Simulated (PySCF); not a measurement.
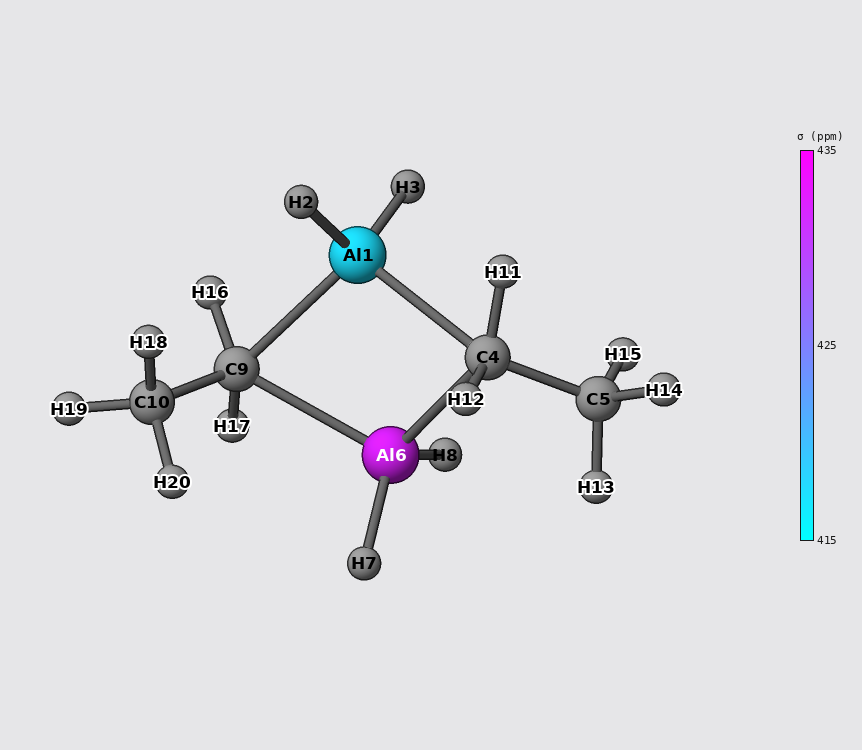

Atoms are coloured by their isotropic NMR shieldings (Al only, the others grey). Computed geometry: PBE0-D3(BJ)/def2-SVP optimisation. No frequency run is at hand to confirm it as a minimum. Level of theory: GIAO B3LYP/pcSseg-1 (pcSseg-2 on Al) NMR shielding, non-relativistic, gas phase (PySCF 2.14.0).

List the isotropic NMR shieldings of the Al atoms.

```
atom  σ (ppm)
 Al1    417.4
 Al6    432.4
```

Timing: the B3LYP/pcSseg-1 Al:pcSseg-2 NMR shielding run behind this (20 atoms in its input) needed 31 s on one thread of Arm Neoverse V1, with a peak memory of 1.1 GiB. The host was shared with other jobs.
